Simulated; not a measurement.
**Si$_{2}$H$_{8}$O$_{3}$: geometry relaxation**

- system: Si$_{2}$H$_{8}$O$_{3}$
- method: RKS LDA/def2-SVP

The input holds or restrains some coordinates. It belongs to a series of runs on one base structure; here: pulled along the bonds that form and break, towards end B. Figures and captions count atoms from 1; the log counts them from 0 in places.

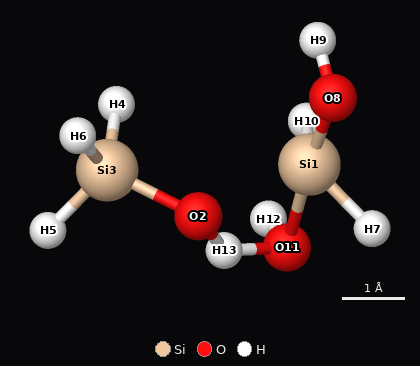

Fig. 1: The input geometry (ball-and-stick view, seen at a tilt; atoms are numbered from 1 in the order of the input).

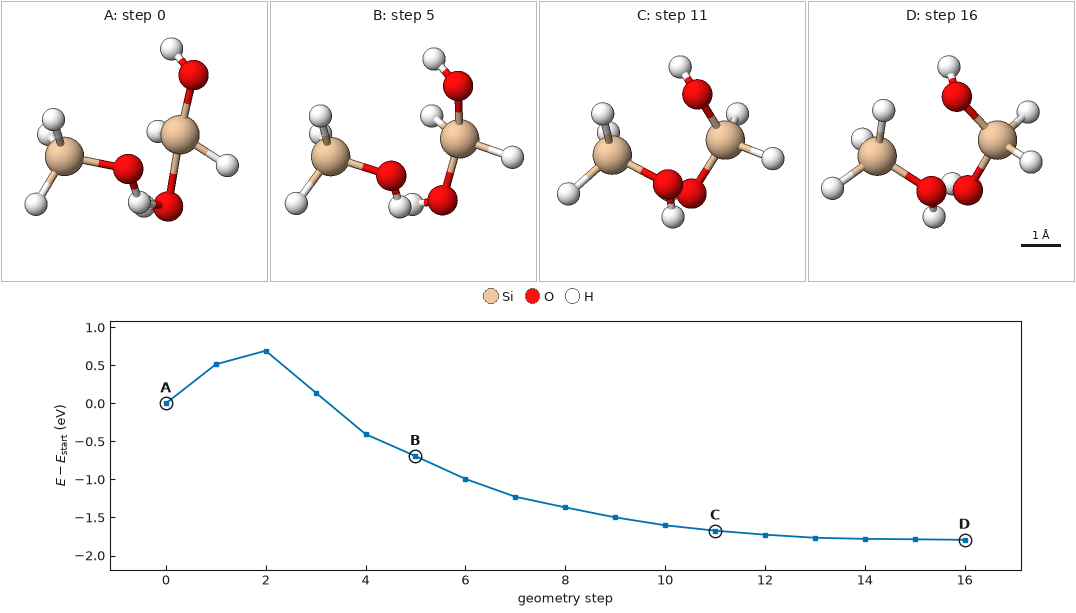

Fig. 2: Frames of the restrained relaxation (ball-and-stick view, seen at a tilt) above the curves, on which the letters mark them (the first geometry is step 0 here and step 1 in the log).

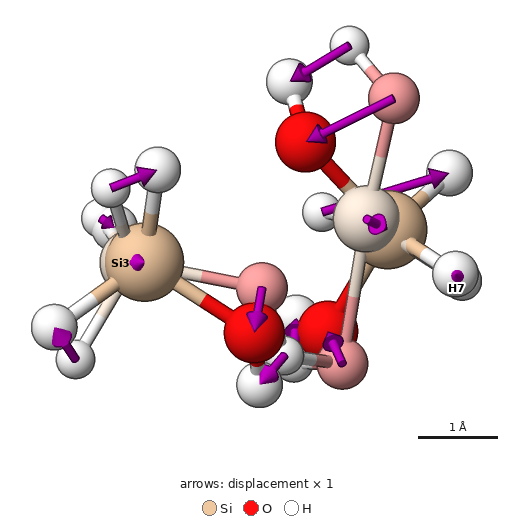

Fig. 3: Start (faint) and end (solid) with the displacements as pink arrows, at true length (ball-and-stick view, seen at a tilt). The two geometries are laid on each other by the best rigid fit. After 16 geometry steps the energy has fallen by 1.794 eV. Largest force component: 2.3 eV/Å at the start, 0.57 eV/Å at the end. The largest move after the best rigid fit is that of H10, 1.71 Å. By element the largest moves are H 1.71 Å, O 1.29 Å, Si 0.49 Å. Among the contacts that change: O11–H13 1.268 → 2.203 Å, Si1–O11 1.980 → 1.676 Å, O2–H13 1.246 → 0.992 Å, Si1–H10 1.459 → 1.513 Å. Among the angles that change: O8–Si1–O11 176.6° → 113.7°, H7–Si1–O11 67.2° → 106.5°, H10–Si1–O11 72.8° → 107.5°. (Atoms are counted from 1 in the order of the input.)

The input that produced these results follows, with the program's output.

### Input
```yaml
crystal:
  periodic: [false, false, false]
  atoms:
    - { symbol: Si, position_ang: [0.0, 0.0, 0.0] }
    - { symbol: O, position_ang: [0.0, 0.0, 2.03] }
    - { symbol: Si, position_ang: [-1.3147, -0.4067, 2.9936] }
    - { symbol: H, position_ang: [-2.239, -1.2403, 2.2304] }
    - { symbol: H, position_ang: [-0.8506, -1.1432, 4.1657] }
    - { symbol: H, position_ang: [-1.9987, 0.8095, 3.4233] }
    - { symbol: H, position_ang: [1.3768, 0.0, -0.4862] }
    - { symbol: O, position_ang: [-0.7913, 1.3709, -0.5594] }
    - { symbol: H, position_ang: [-1.7491, 1.1401, -0.7818] }
    - { symbol: H, position_ang: [-0.6877, -1.1914, -0.4862] }
    - { symbol: O, position_ang: [1.0334, -1.5693, 0.6243] }
    - { symbol: H, position_ang: [0.4671, -2.4013, 0.5398] }
    - { symbol: H, position_ang: [0.6597, -1.0018, 1.6945] }
basis:
  gaussian: { orbitals: def2-SVP }
hamiltonian:
  xc: lda
relax:
  f_tol: 0.15
  max_steps: 25
  restrain:
    - { distance: [0, 10], at: 1.68, k: 30.0 }
    - { distance: [12, 1], at: 1.01, k: 30.0 }
    - { distance: [0, 1], at: 2.88, k: 30.0 }
    - { distance: [12, 10], at: 2.21, k: 30.0 }
```

Launch command:
```bash
dft run input.yaml --threads 4 --pin off --max-ram 5120MiB --backend cpu --events-out ev --progress --plain --runs-dir out
```

### The program's output
```
The last accepted step is kept in [file] (removed where the run ends without a failure and the disk answers)
Engine: dft, aarch64-unknown-linux-gnu
Functional definition: SPW92
  exchange = slater_x
  correlation = pw_c
1285 factors; their error is unknown
mean field evaluation 1: about -21896.8799 eV, gradient 8.2e1 eV
mean field evaluation 2: about -21837.4585 eV, gradient 1.9e2 eV
mean field evaluation 4: about -21908.6044 eV, gradient 1.6e1 eV
mean field evaluation 8: about -21909.0776 eV, gradient 1.2e-1 eV
mean field evaluation 16: about -21909.0030 eV, gradient 3.5e-4 eV
mean field -21909.00303139 eV, -805.1410109479 hartree, gradient 5.5e-5 eV, S^2 0.000000; 0 other end points of the search recorded, 0 dependent functions left out
the calculation of the forces begins
reference -21909.00306955 eV, -805.1410123504 hartree; 30, 30 occupied and 88, 88 virtual orbitals, 1285 factors
relax step   1: F+E_penalty+E_count = -21909.00303139 eV  Δ(F+E_penalty+E_count) = +0.000e0 eV  max|allowed force component| = 2.318e0 eV/Å  E_restraint = 26.33885217 eV  max|allowed force component, restraints' pulls added| = 2.466e1 eV/Å  Δτ_max = 0.0000 Å  (28 SCF iters, accepted)
  distance Si 0 - O 10 = 1.9800 Å
  distance H 12 - O 1 = 1.2455 Å
  distance Si 0 - O 1 = 2.0300 Å
  distance H 12 - O 10 = 1.2677 Å
these checks for a lower state are left out or cut short: starts, cluster_reference, orbital_swaps, neighbouring_geometries, increment
1285 factors; their error is unknown
mean field -21908.48853114 eV, -805.1221034126 hartree, gradient 1.6e-5 eV, S^2 0.000000; 0 other end points of the search recorded, 0 dependent functions left out
[... from here on the field's lines of each further geometry are left out, up to the last ...]
relax step   2: F+E_penalty+E_count = -21908.48853114 eV  Δ(F+E_penalty+E_count) = +5.145e-1 eV  max|allowed force component| = 2.466e0 eV/Å  E_restraint = 10.82967634 eV  max|allowed force component, restraints' pulls added| = 1.658e1 eV/Å  Δτ_max = 0.1948 Å  (35 SCF iters, accepted)
relax step   3: F+E_penalty+E_count = -21908.30955162 eV  Δ(F+E_penalty+E_count) = +1.790e-1 eV  max|allowed force component| = 2.384e0 eV/Å  E_restraint = 2.67041816 eV  max|allowed force component, restraints' pulls added| = 7.084e0 eV/Å  Δτ_max = 0.1947 Å  (34 SCF iters, accepted)
relax step   4: F+E_penalty+E_count = -21908.85878853 eV  Δ(F+E_penalty+E_count) = -5.492e-1 eV  max|allowed force component| = 1.590e0 eV/Å  E_restraint = 0.06907664 eV  max|allowed force component, restraints' pulls added| = 1.365e0 eV/Å  Δτ_max = 0.1942 Å  (34 SCF iters, accepted)
relax step   5: F+E_penalty+E_count = -21909.40582452 eV  Δ(F+E_penalty+E_count) = -5.470e-1 eV  max|allowed force component| = 1.149e0 eV/Å  E_restraint = 0.01166879 eV  max|allowed force component, restraints' pulls added| = 1.151e0 eV/Å  Δτ_max = 0.1946 Å  (29 SCF iters, accepted)
relax step   6: F+E_penalty+E_count = -21909.69547656 eV  Δ(F+E_penalty+E_count) = -2.897e-1 eV  max|allowed force component| = 1.169e0 eV/Å  E_restraint = 0.00619950 eV  max|allowed force component, restraints' pulls added| = 8.373e-1 eV/Å  Δτ_max = 0.2000 Å  (31 SCF iters, accepted)
relax step   7: F+E_penalty+E_count = -21909.99527555 eV  Δ(F+E_penalty+E_count) = -2.998e-1 eV  max|allowed force component| = 8.920e-1 eV/Å  E_restraint = 0.00815533 eV  max|allowed force component, restraints' pulls added| = 5.656e-1 eV/Å  Δτ_max = 0.1956 Å  (27 SCF iters, accepted)
relax step   8: F+E_penalty+E_count = -21910.23002873 eV  Δ(F+E_penalty+E_count) = -2.348e-1 eV  max|allowed force component| = 8.742e-1 eV/Å  E_restraint = 0.00958396 eV  max|allowed force component, restraints' pulls added| = 3.865e-1 eV/Å  Δτ_max = 0.1951 Å  (28 SCF iters, accepted)
relax step   9: F+E_penalty+E_count = -21910.36993600 eV  Δ(F+E_penalty+E_count) = -1.399e-1 eV  max|allowed force component| = 7.766e-1 eV/Å  E_restraint = 0.01568841 eV  max|allowed force component, restraints' pulls added| = 3.674e-1 eV/Å  Δτ_max = 0.1908 Å  (29 SCF iters, accepted)
relax step  10: F+E_penalty+E_count = -21910.50123680 eV  Δ(F+E_penalty+E_count) = -1.313e-1 eV  max|allowed force component| = 6.825e-1 eV/Å  E_restraint = 0.01934365 eV  max|allowed force component, restraints' pulls added| = 4.485e-1 eV/Å  Δτ_max = 0.1968 Å  (28 SCF iters, accepted)
relax step  11: F+E_penalty+E_count = -21910.60527598 eV  Δ(F+E_penalty+E_count) = -1.040e-1 eV  max|allowed force component| = 6.167e-1 eV/Å  E_restraint = 0.00746434 eV  max|allowed force component, restraints' pulls added| = 3.289e-1 eV/Å  Δτ_max = 0.1950 Å  (29 SCF iters, accepted)
relax step  12: F+E_penalty+E_count = -21910.67623394 eV  Δ(F+E_penalty+E_count) = -7.096e-2 eV  max|allowed force component| = 5.765e-1 eV/Å  E_restraint = 0.00472563 eV  max|allowed force component, restraints' pulls added| = 3.572e-1 eV/Å  Δτ_max = 0.1949 Å  (28 SCF iters, accepted)
relax step  13: F+E_penalty+E_count = -21910.72866820 eV  Δ(F+E_penalty+E_count) = -5.243e-2 eV  max|allowed force component| = 5.794e-1 eV/Å  E_restraint = 0.00469825 eV  max|allowed force component, restraints' pulls added| = 3.655e-1 eV/Å  Δτ_max = 0.1940 Å  (27 SCF iters, accepted)
relax step  14: F+E_penalty+E_count = -21910.76962404 eV  Δ(F+E_penalty+E_count) = -4.096e-2 eV  max|allowed force component| = 5.100e-1 eV/Å  E_restraint = 0.00584958 eV  max|allowed force component, restraints' pulls added| = 1.346e-1 eV/Å  Δτ_max = 0.1993 Å  (28 SCF iters, accepted)
relax step  15: F+E_penalty+E_count = -21910.78396322 eV  Δ(F+E_penalty+E_count) = -1.434e-2 eV  max|allowed force component| = 5.727e-1 eV/Å  E_restraint = 0.00416236 eV  max|allowed force component, restraints' pulls added| = 1.990e-1 eV/Å  Δτ_max = 0.1963 Å  (27 SCF iters, accepted)
relax step  16: F+E_penalty+E_count = -21910.78980474 eV  Δ(F+E_penalty+E_count) = -5.842e-3 eV  max|allowed force component| = 6.065e-1 eV/Å  E_restraint = 0.00740877 eV  max|allowed force component, restraints' pulls added| = 3.397e-1 eV/Å  Δτ_max = 0.1814 Å  (27 SCF iters, accepted)
the calculation of the forces begins
reference -21910.79683102 eV, -805.2069318685 hartree; 30, 30 occupied and 88, 88 virtual orbitals, 1285 factors
relax step  17: F+E_penalty+E_count = -21910.79679176 eV  Δ(F+E_penalty+E_count) = -6.987e-3 eV  max|allowed force component| = 5.734e-1 eV/Å  E_restraint = 0.00592928 eV  max|allowed force component, restraints' pulls added| = 1.087e-1 eV/Å  Δτ_max = 0.0617 Å  (28 SCF iters, accepted)
  distance Si 0 - O 10 = 1.6763 Å
  distance H 12 - O 1 = 0.9918 Å
  distance Si 0 - O 1 = 2.8778 Å
  distance H 12 - O 10 = 2.2033 Å
1285 factors; their error is unknown
mean field -21910.79679176 eV, -805.2069304257 hartree, gradient 1.6e-5 eV, S^2 0.000000; 1 other end points of the search recorded, 0 dependent functions left out
the calculation of the forces begins
reference -21910.79683102 eV, -805.2069318685 hartree; 30, 30 occupied and 88, 88 virtual orbitals, 1285 factors
Total energy: -21910.79683102 eV, -805.2069318685 hartree
Atom 0 at     0.134483    -0.317275    -0.386909 Å, force     0.017771    -0.103001     0.140345 eV/Å
Atom 1 at     0.447480    -0.018011     2.458108 Å, force     0.301977    -0.573414    -0.208153 eV/Å
Atom 2 at    -1.117657    -0.135137     3.028935 Å, force    -0.108708     0.016894    -0.026455 eV/Å
Atom 3 at    -1.937547    -1.188997     2.321711 Å, force     0.003885    -0.000916     0.022130 eV/Å
Atom 4 at    -1.091990    -0.526440     4.489857 Å, force     0.003417     0.005851     0.020991 eV/Å
Atom 5 at    -1.758817     1.214327     2.916222 Å, force     0.003864    -0.003024     0.014809 eV/Å
Atom 6 at     1.295142     0.581744    -0.152137 Å, force    -0.001582    -0.003868     0.003623 eV/Å
Atom 7 at    -1.254358     0.360247     0.239652 Å, force    -0.006858    -0.008856    -0.032549 eV/Å
Atom 8 at    -2.075400     0.202193    -0.260889 Å, force     0.035891     0.001675     0.017358 eV/Å
Atom 9 at    -0.130681    -0.550563    -1.857752 Å, force    -0.005958    -0.001569    -0.002962 eV/Å
Atom 10 at     0.530911    -1.796044     0.295770 Å, force    -0.003626     0.223710     0.147316 eV/Å
Atom 11 at    -0.003123    -2.560961     0.015753 Å, force     0.013042     0.012312     0.004233 eV/Å
Atom 12 at     0.867458    -0.898584     2.279679 Å, force    -0.253116     0.434205    -0.100687 eV/Å
Dipole moment:    -0.334745    -0.466532    -0.478073 e Å
```

### Trajectory as extended XYZ (Å, eV, eV/Å), 8 of the 17 frames kept, from step=1 to step=17
```
13
Properties=species:S:1:pos:R:3:forces:R:3 step=1 energy=-21909.00303
Si    0.0000    0.0000    0.0000    0.9443  -0.3846   0.6165
O     0.0000    0.0000    2.0300    0.0668  -0.1132  -1.8575
Si   -1.3147   -0.4067    2.9936    0.3144   0.5073  -0.3359
H    -2.2390   -1.2403    2.2304   -0.6020  -0.5626  -0.4703
H    -0.8506   -1.1432    4.1657    0.3618  -0.4225   0.6051
H    -1.9987    0.8095    3.4233   -0.3929   0.6560   0.2322
H     1.3768    0.0000   -0.4862    0.4867   1.6668  -0.4353
O    -0.7913    1.3709   -0.5594   -1.3863  -0.7357   0.3252
H    -1.7491    1.1401   -0.7818    1.2947   0.4834   0.3806
H    -0.6877   -1.1914   -0.4862   -1.6632  -0.0440  -0.5463
O     1.0334   -1.5693    0.6243   -0.8369  -1.6332   2.3182
H     0.4671   -2.4013    0.5398    0.8149   1.0234   0.2810
H     0.6597   -1.0018    1.6945    0.5976  -0.4411  -1.1135
13
Properties=species:S:1:pos:R:3:forces:R:3 step=3 energy=-21908.30955
Si    0.0894   -0.1398   -0.2810   -0.0908   0.1074   0.8181
O     0.0699   -0.0085    2.3156    0.6733   0.4827  -1.6210
Si   -1.3481   -0.4134    3.0336   -0.3407  -0.0652   0.6631
H    -2.2526   -1.2541    2.2145   -0.2593  -0.2607  -0.3699
H    -0.8536   -1.1615    4.1944   -0.2387  -0.5177   0.7602
H    -2.0152    0.8314    3.4316   -0.3319   0.4691   0.1256
H     1.4493    0.0652   -0.5335    1.6919   1.9134  -0.9891
O    -0.7835    1.3239   -0.5439    0.2144  -1.4526   0.3002
H    -1.7323    1.1440   -0.7716    0.6211   0.1055   0.3320
H    -0.7727   -1.2267   -0.5348   -2.3841  -0.6288  -1.0772
O     1.0157   -1.5860    0.3145   -0.7169  -0.7385   1.7890
H     0.4689   -2.4001    0.5284    0.4819   0.7755  -0.2954
H     0.5705   -0.8078    2.0201    0.6798  -0.1900  -0.4357
13
Properties=species:S:1:pos:R:3:forces:R:3 step=6 energy=-21909.69548
Si    0.1689   -0.3121   -0.4265    0.2113  -0.3893  -0.7399
O     0.0899    0.1083    2.4177    0.6646  -0.6601  -0.4996
Si   -1.3460   -0.3891    3.0883   -0.2151   0.0403   0.2694
H    -2.2027   -1.2281    2.1558    0.1083   0.0459  -0.0090
H    -1.0128   -1.2180    4.3054   -0.1973  -0.0131   0.0282
H    -2.0937    0.8618    3.4468   -0.0292  -0.0737   0.0247
H     1.4941    0.2697   -0.8514   -0.3197  -0.0038  -0.2700
O    -0.6795    1.1193   -0.4085   -0.2414   0.0927   0.4950
H    -1.6521    1.0301   -0.4836    0.1989  -0.0674   0.1827
H    -0.9665   -1.2078   -0.9646    0.2620   0.2210  -0.3171
O     0.9664   -1.6123    0.3116   -0.1718   0.0812   1.1692
H     0.4214   -2.4011    0.5154   -0.0582   0.1908  -0.0903
H     0.7182   -0.6542    2.2817   -0.2126   0.5354  -0.2432
13
Properties=species:S:1:pos:R:3:forces:R:3 step=8 energy=-21910.23003
Si    0.1939   -0.3546   -0.4834   -0.1577  -0.1502  -0.8742
O     0.0970    0.1347    2.3666    0.5841  -0.5291   0.4204
Si   -1.3299   -0.3627    3.0645   -0.0063   0.0437  -0.0070
H    -2.1562   -1.2110    2.1175    0.0135   0.0107  -0.0294
H    -1.0809   -1.1923    4.3029   -0.0119   0.0118  -0.0251
H    -2.1136    0.8622    3.4270   -0.0216   0.0098  -0.0266
H     1.4433    0.2374   -1.0573   -0.0935  -0.0775  -0.0705
O    -0.6814    1.0284   -0.1621   -0.0577  -0.2750   0.2557
H    -1.6502    0.9310   -0.2320    0.0869  -0.0650   0.1343
H    -0.8063   -1.1829   -1.3194    0.3862   0.2522   0.0049
O     0.8834   -1.5897    0.4337   -0.2615   0.2296   0.5796
H     0.3040   -2.3673    0.5550   -0.0172   0.1079   0.0040
H     0.8027   -0.5667    2.3749   -0.4433   0.4312  -0.3662
13
Properties=species:S:1:pos:R:3:forces:R:3 step=10 energy=-21910.50124
Si    0.1496   -0.3794   -0.4464   -0.0546   0.0800  -0.6654
O     0.2706    0.1873    2.4056    0.4880  -0.3510   0.6825
Si   -1.2313   -0.3011    2.9463    0.2025   0.0450  -0.0651
H    -1.9964   -1.1276    1.9239    0.0579   0.0467   0.0177
H    -1.1179   -1.1519    4.1958    0.0232   0.0128  -0.0963
H    -2.0454    0.9124    3.2892    0.0366   0.0156  -0.0938
H     1.4043    0.2912   -0.9220   -0.1042  -0.0417   0.1858
O    -0.8536    0.8491    0.0848   -0.1247  -0.3941  -0.0870
H    -1.8051    0.6909   -0.0653    0.0599  -0.0119  -0.0042
H    -0.5994   -1.0808   -1.6014    0.2150   0.1879   0.3676
O     0.6743   -1.6174    0.5598   -0.2557   0.0161  -0.0030
H     0.0832   -2.3946    0.5584    0.0470   0.0391   0.0292
H     0.9730   -0.5116    2.4593   -0.5908   0.3555  -0.2682
13
Properties=species:S:1:pos:R:3:forces:R:3 step=12 energy=-21910.67623
Si    0.1102   -0.3698   -0.3631    0.1059   0.1489  -0.2794
O     0.4135    0.2143    2.4453    0.5501  -0.5765   0.0215
Si   -1.1400   -0.2402    2.8593   -0.0529   0.0500   0.2419
H    -1.8864   -1.0751    1.8392    0.0218   0.0102   0.1043
H    -1.0883   -1.0656    4.1327    0.0167  -0.0162  -0.0957
H    -1.9153    1.0035    3.1823    0.0054  -0.0032  -0.1281
H     1.3816    0.4083   -0.5537   -0.2167  -0.1104   0.0975
O    -1.0671    0.6945    0.1836   -0.1337  -0.3572  -0.1620
H    -1.9726    0.4859   -0.1296    0.2454   0.0545   0.0736
H    -0.4328   -0.9588   -1.6713    0.1369   0.1437   0.2681
O     0.5225   -1.6925    0.5898   -0.2702   0.0185  -0.0484
H    -0.0524   -2.4744    0.4636    0.1242   0.1295   0.0455
H     1.0330   -0.5636    2.4098   -0.5328   0.5082  -0.1387
13
Properties=species:S:1:pos:R:3:forces:R:3 step=15 energy=-21910.78396
Si    0.1185   -0.3245   -0.3816    0.0481  -0.1646   0.1641
O     0.4618    0.0542    2.4529    0.2364  -0.5727  -0.1070
Si   -1.1135   -0.1704    2.9794   -0.0164  -0.0408   0.0787
H    -1.8753   -1.2096    2.1810    0.0253   0.0734   0.0648
H    -1.1011   -0.6777    4.4180    0.0180   0.0768  -0.1619
H    -1.8124    1.1616    2.9600    0.0642  -0.1038  -0.0112
H     1.3201    0.5414   -0.2380   -0.0187  -0.0094   0.0069
O    -1.2200    0.4705    0.2175    0.0861  -0.0190  -0.0010
H    -2.0593    0.3010   -0.2441   -0.0509  -0.0212  -0.0219
H    -0.1876   -0.6671   -1.8250   -0.0020   0.0312   0.0264
O     0.4726   -1.7678    0.3981    0.0361   0.2668   0.0845
H    -0.0534   -2.5470    0.1474   -0.0252  -0.0045  -0.0230
H     0.9555   -0.7981    2.3225   -0.4009   0.4878  -0.0994
13
Properties=species:S:1:pos:R:3:forces:R:3 step=17 energy=-21910.79679
Si    0.1345   -0.3173   -0.3869    0.0178  -0.1030   0.1403
O     0.4475   -0.0180    2.4581    0.3020  -0.5734  -0.2082
Si   -1.1177   -0.1351    3.0289   -0.1087   0.0169  -0.0265
H    -1.9375   -1.1890    2.3217    0.0039  -0.0009   0.0221
H    -1.0920   -0.5264    4.4899    0.0034   0.0059   0.0210
H    -1.7588    1.2143    2.9162    0.0039  -0.0030   0.0148
H     1.2951    0.5817   -0.1521   -0.0016  -0.0039   0.0036
O    -1.2544    0.3602    0.2397   -0.0069  -0.0089  -0.0325
H    -2.0754    0.2022   -0.2609    0.0359   0.0017   0.0174
H    -0.1307   -0.5506   -1.8578   -0.0060  -0.0016  -0.0030
O     0.5309   -1.7960    0.2958   -0.0036   0.2237   0.1473
H    -0.0031   -2.5610    0.0158    0.0130   0.0123   0.0042
H     0.8675   -0.8986    2.2797   -0.2531   0.4342  -0.1007
```

### Results in brief

```csv
quantity,value
outcome,converged under the restraints of the input
total energy,−21910.7968 eV
mean-field energy,−21910.7968 eV
"largest force (length of the vector) at the end, held atoms and coordinates included",0.681 eV/Å
hardware,"4 threads of Arm Neoverse V1, 24 GiB of memory available, shared host"
wall time,16 s (CPU time 59 s)
peak memory,0.16 GiB
```
